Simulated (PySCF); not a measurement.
C5H9ClOSi

```yaml
atoms:
  - { symbol: C, position_ang: [-3.7479, 0.4053, -0.1631] }
  - { symbol: O, position_ang: [-2.3628, 0.5289, -0.1036] }
  - { symbol: Si, position_ang: [-1.2476, -0.6495, -0.0493] }
  - { symbol: C, position_ang: [0.3294, 0.3542, 0.0137] }
  - { symbol: C, position_ang: [1.5446, -0.1980, 0.0666] }
  - { symbol: C, position_ang: [2.7697, 0.5579, 0.1136] }
  - { symbol: C, position_ang: [4.0022, 0.0513, 0.1686] }
  - { symbol: Cl, position_ang: [4.3438, -1.6313, 0.1925] }
  - { symbol: H, position_ang: [-4.1773, 1.4076, -0.1872] }
  - { symbol: H, position_ang: [-4.1303, -0.1280, 0.7107] }
  - { symbol: H, position_ang: [-4.0537, -0.1376, -1.0608] }
  - { symbol: H, position_ang: [-1.3219, -1.5105, -1.2380] }
  - { symbol: H, position_ang: [-1.4231, -1.4990, 1.1372] }
  - { symbol: H, position_ang: [0.2585, 1.4353, 0.0068] }
  - { symbol: H, position_ang: [1.6437, -1.2744, 0.0758] }
  - { symbol: H, position_ang: [2.6765, 1.6360, 0.1035] }
  - { symbol: H, position_ang: [4.8894, 0.6636, 0.2033] }
```

Geometry: GFN2-xTB.

The calculation used PySCF, wB97X-D/def2-SVPD, SCF density, gas phase.

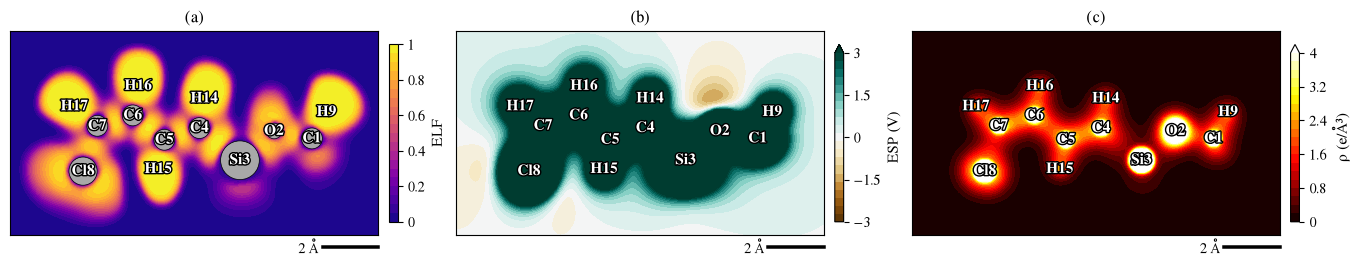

Figure 1. (a) ELF; (b) molecular electrostatic potential; (c) electron density on the plane of atoms C5, C6 and H16. Grey discs cover the atomic cores in the ELF map.

Q: Interpret the plot.

A: The section cuts through C, O, Si, Cl and H sites.
C–C (1.33 Å): the density is about 2.3 e/Å³ at the midpoint; the ELF peaks at about 0.95 between the atoms; a multiple bond.
C–O (1.39 Å): the density is about 2.1 e/Å³ at the midpoint, with its minimum of 1.8 e/Å³ about 0.5 Å from C; the ELF peaks at about 0.90 between the atoms: a polar covalent bond.
Si–O (1.62 Å): the density is about 1.2 e/Å³ at the midpoint; the ELF peaks at about 0.85 between the atoms: a short, strongly polar bond.
C–Cl (1.72 Å): the density is about 1.5 e/Å³ at the midpoint; the ELF peaks at about 0.90 between the atoms, as expected for a shared electron pair.
C–Si (1.87 Å): the density is about 0.98 e/Å³ at the midpoint; the ELF peaks at about 1 between the atoms; localised, covalent bonding.
The ELF also peaks beside Cl8 and O2, away from the bonds: lone-pair regions.
In this plane, outside the dense part of the molecule, the potential is most negative (−1.6 V) near O2.

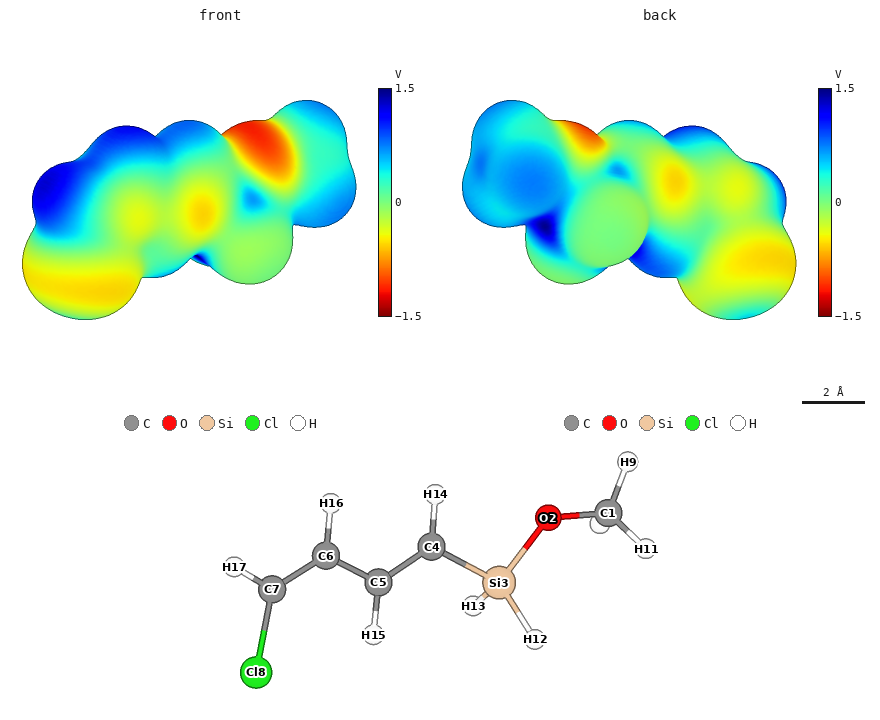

Figure 2. The molecular electrostatic potential painted on the density surface at 0.002 e/bohr³, seen from the front and from behind; the colour scale runs from red (negative) to blue (positive). The bare structure is drawn below in the same view.

Q: Where is the surface potential most negative and most positive?

A: The most negative region (about −1.1 V) lies over O2, the most positive (about +1.4 V) over Si3. Cl8 shows a σ-hole: about +0.4 V at the tip opposite its bond, against about −0.3 V on its flanks. O2 is a likely acceptor of a hydrogen bond.

Q: What dipole moment does the calculation give?

A: Its dipole moment is 1.41 D.

Time and hardware: the TDDFT wB97X-D/def2-SVPD run behind this (17 atoms in its input) took 2.2 min of wall time on one thread of Arm Neoverse N1, with a peak memory of 1.1 GiB. The host was shared, so the time is rough.
